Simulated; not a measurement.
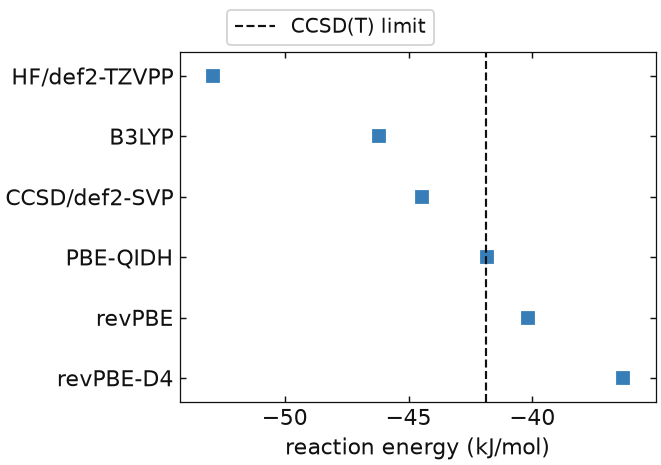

Electronic reaction energy of C₂H₇ClSSi (C[Si](C)(S)Cl) + HCl (Cl) → C₂H₆Cl₂Si (C[Si](C)(Cl)Cl) + H₂S (S) (SMILES in brackets) at several levels (functionals in def2-TZVPP unless a basis is named), isolated molecules at PBE0-D4 triple-zeta geometries, minima by their frequencies, no zero-point or thermal terms. The line is frozen-core CCSD(T) at the basis limit (MP2 extrapolated from triple and quadruple zeta, plus CCSD(T) less MP2 in a smaller set). PBE-QIDH holds a correlation term that converges slowly with the basis, so part of the distance to the limit is basis error. No dispersion term is added to B3LYP, PBE-QIDH and revPBE. The distance of CCSD/def2-SVP to the limit includes basis error.

> Which level comes closest to the line (CCSD(T) limit), and which misses most?

Closest PBE-QIDH (−41.8 kJ/mol), against −41.9 kJ/mol; farthest HF/def2-TZVPP (−52.9 kJ/mol).

> Give the values.

```tsv
level	kJ/mol	less CCSD(T) limit
HF/def2-TZVPP	−52.9	−11.1
B3LYP	−46.2	−4.3
CCSD/def2-SVP	−44.5	−2.6
PBE-QIDH	−41.8	0.0
revPBE	−40.2	1.7
revPBE-D4	−36.3	5.5
CCSD(T) limit	−41.9	0.0
```
